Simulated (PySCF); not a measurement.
NMR shielding calculation of C$_{6}$H$_{9}$FO

System: C$_{6}$H$_{9}$FO.
Method: GIAO PBE0/pcSseg-1 NMR shielding, non-relativistic, gas phase (PySCF 2.14.0).

The geometry comes from this level: PBE0-D3(BJ)/def2-SVP. Figures and captions count atoms from 1; the log counts them from 0 in places.

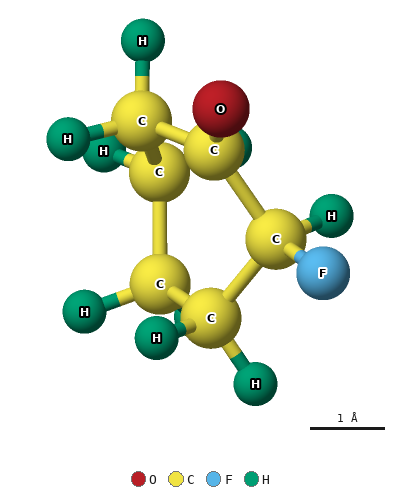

*The structure as given in the input (ball-and-stick view, seen at a tilt).*

Bond lengths as drawn: C–C 1.52 to 1.54 Å, C–F 1.36 Å, C–H 1.10 to 1.11 Å and C–O 1.20 Å.

Input
```
{"job": {"xc": "PBE0", "basis": "pcSseg-1", "kind": "nmr", "pop": false}, "charge": 0, "multiplicity": 1}
O      1.679553     2.128373     0.490041
C      0.896385     1.271788     0.176551
C     -0.555238     1.264747     0.617246
C     -1.389294     0.216759    -0.106519
C     -0.796822    -1.190451     0.039312
C      0.741195    -1.202588    -0.034365
C      1.299131     0.066422    -0.662834
F      2.654778    -0.004620    -0.772047
H     -0.952370     2.284466     0.497195
H     -0.543851     1.074094     1.706011
H     -1.452112     0.485621    -1.174434
H     -2.425720     0.230699     0.263051
H     -1.222543    -1.841451    -0.739345
H     -1.112549    -1.624585     1.000654
H      1.183703    -1.284623     0.971627
H      1.112554    -2.066614    -0.604334
H      0.876202     0.203991    -1.677721
```

The first line tells a small driver script what to run in PySCF; the rest is the geometry in Å.

Run on 1 CPU thread, shared host.

Run as:
```bash
OMP_NUM_THREADS=1 python <driver script> task.json out
```

Output
```
coarse grid: 14272 points
cycle   1  E = -408.3963107509  dE =  1.133e+00  |g| = 8.966e-01  |ddm| = 3.660e+00
cycle   2  E = -407.9337630149  dE =  4.625e-01  |g| = 1.812e+00  |ddm| = 2.615e+00
cycle   3  E = -408.5449796880  dE = -6.112e-01  |g| = 1.964e-01  |ddm| = 2.018e+00
cycle   4  E = -408.5524283608  dE = -7.449e-03  |g| = 7.761e-02  |ddm| = 2.079e-01
cycle   5  E = -408.5535836433  dE = -1.155e-03  |g| = 1.304e-02  |ddm| = 6.724e-02
cycle   6  E = -408.5536131929  dE = -2.955e-05  |g| = 5.720e-03  |ddm| = 1.350e-02
cycle   7  E = -408.5536189631  dE = -5.770e-06  |g| = 1.209e-03  |ddm| = 5.169e-03
final grid: 138408 points
cycle   8  E = -408.6197339829  dE = -3.310e-05  |g| = 1.458e-02  |ddm| = 3.561e-02
cycle   9  E = -408.6196207059  dE =  1.133e-04  |g| = 2.849e-02  |ddm| = 3.240e-02
cycle  10  E = -408.6197759601  dE = -1.553e-04  |g| = 2.522e-03  |ddm| = 2.264e-02
cycle  11  E = -408.6197773095  dE = -1.349e-06  |g| = 3.053e-04  |ddm| = 1.962e-03
cycle  12  E = -408.6197773253  dE = -1.586e-08  |g| = 1.347e-04  |ddm| = 4.274e-04
cycle  13  E = -408.6197773278  dE = -2.489e-09  |g| = 4.000e-05  |ddm| = 1.219e-04
cycle  14  E = -408.6197773281  dE = -2.650e-10  |g| = 6.272e-06  |ddm| = 3.931e-05
```

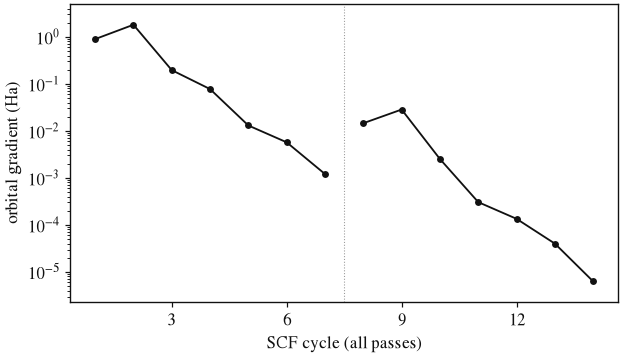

*Convergence of the self-consistent field: orbital gradient against the SCF cycle. The dotted line marks the change from a coarse to the final integration grid.*

The first 7 cycles use a coarse grid, the final grid takes over at cycle 8, and the field converges after 14 cycles in all.

```
converged SCF energy = -408.6197773281

GIAO shielding tensors (ppm)
atom      isotropic    diamagn.    paramagn.     s11        s22        s33       span
  0 O     -331.336     394.703    -726.039   -952.325   -427.786    386.104   1338.429
  1 C      -25.328     249.263    -274.591   -113.451    -55.306     92.772    206.223
  2 C      145.351     251.502    -106.151    132.354    139.610    164.089     31.735
  3 C      164.833     247.652     -82.819    156.062    165.371    173.065     17.003
  4 C      164.438     246.124     -81.685    153.310    167.440    172.565     19.255
  5 C      158.152     247.780     -89.629    135.122    163.619    175.714     40.593
  6 C       93.795     247.175    -153.381     57.987     83.798    139.598     81.611
  7 F      403.012     468.110     -65.098    384.111    406.485    418.441     34.331
  8 H       28.990      28.944       0.046     24.532     27.919     34.521      9.989
  9 H       29.025      29.751      -0.726     25.833     27.674     33.569      7.736
 10 H       29.692      30.458      -0.765     25.939     27.813     35.325      9.386
 11 H       29.709      29.029       0.680     24.754     27.711     36.663     11.910
 12 H       29.430      29.191       0.240     24.398     27.986     35.907     11.510
 13 H       29.592      29.444       0.149     24.736     28.052     35.989     11.253
 14 H       29.638      29.982      -0.345     25.657     28.516     34.740      9.084
 15 H       29.165      29.106       0.059     24.404     28.289     34.802     10.398
 16 H       26.485      29.702      -3.217     21.439     27.846     30.170      8.731
```

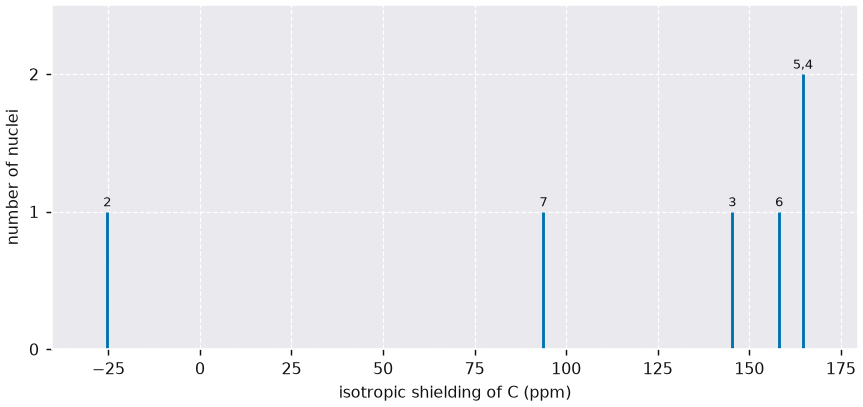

*Isotropic shieldings of the carbon nuclei in this fixed geometry, labelled by atom number; shielding grows to the right, so chemical shift grows to the left.*

The least shielded is C2 (−25.3 ppm), the most shielded C4 (164.8 ppm).

Key numbers

| quantity | value |
| --- | --- |
| outcome | converged |
| total energy | −408.619777 hartree |
| HOMO | −7.24 eV |
| LUMO | −0.64 eV |
| dipole moment | 4.47 D |
| isotropic shielding, O | −331.3 ppm |
| isotropic shielding, C | −25.3 to 164.8 ppm |
| isotropic shielding, F | 403.0 ppm |
| isotropic shielding, H | 26.5 to 29.7 ppm |
| wall time | 22 s |
| peak memory | 0.92 GiB |

Hardware used: one thread of Arm Neoverse V1. The machine was shared with other jobs.
